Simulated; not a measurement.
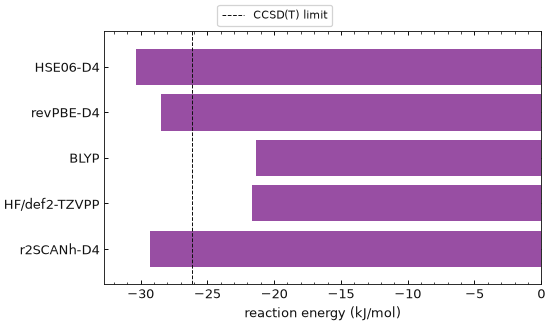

Electronic reaction energy of HfNH₃OClF ([NH2][Hf]([OH])([F])[Cl]) + H₂S (S) → HfH₂SOClF ([OH][Hf]([F])([SH])[Cl]) + NH₃ (N) (SMILES in brackets) at several levels (functionals in def2-TZVPP unless a basis is named), isolated molecules at PBE0-D4 triple-zeta geometries, minima by their frequencies, no zero-point or thermal terms. The line is frozen-core CCSD(T) at the basis limit (MP2 extrapolated from triple and quadruple zeta, plus CCSD(T) less MP2 in a smaller set). No dispersion term is added to BLYP. Core potentials past Kr.

> Which level comes closest to the line (CCSD(T) limit), and which misses most?

Closest revPBE-D4 (−28.5 kJ/mol), against −26.1 kJ/mol; farthest BLYP (−21.4 kJ/mol).

> Give the values.

| level | kJ/mol | less CCSD(T) limit |
| --- | --- | --- |
| HSE06-D4 | −30.3 | −4.2 |
| revPBE-D4 | −28.5 | −2.3 |
| BLYP | −21.4 | 4.8 |
| HF/def2-TZVPP | −21.6 | 4.5 |
| r2SCANh-D4 | −29.3 | −3.2 |
| CCSD(T) limit | −26.1 | 0.0 |

Known limits of this run: outer-core shells are correlated without core-valence functions, which makes the correlated values less sure; spin-orbit coupling is left out, and with Hf it can shift these values.
